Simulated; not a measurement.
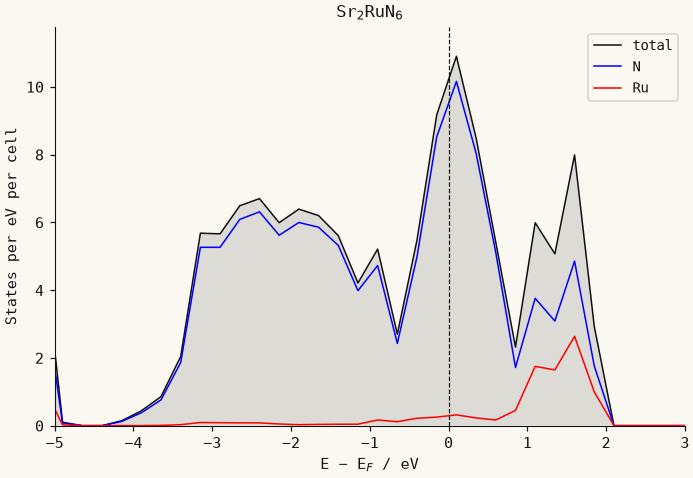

Density of states. Energies are counted from the Fermi level. The partial curves are projected on Löwdin-orthogonalised atomic shells.

The material is Sr₂RuN₆, space group P1, 9 atoms in the cell, a cell with substituted atoms.

Method: DFT with PBE, PAW plane waves, no spin polarisation, 4×4×4 k mesh, 420 eV cutoff.

### What is the density of states at the Fermi level?

It is a metal. The density of states at the Fermi level is about 10 per eV and cell (mean within 0.25 eV), or 1.1 per atom.

### Where is the tallest peak in the window, and which states make it?

The tallest peak in the window is at 0.1 eV; by projected weight it is N almost alone.

### What carries the states at the Fermi level?

By projected weight, the states within 0.3 eV of the Fermi level are N almost alone.

The structure was built from a prototype or by substitution, so it need not be a known phase. The atoms aren't at rest in this cell (largest force 8.3 eV/Å), so the relaxed material can differ. The cell is at 38 GPa in this functional.

Time and hardware: the run behind this (9 atoms in its input) took 97 s of wall time on 2 threads (processor not recorded). The program was a development build.
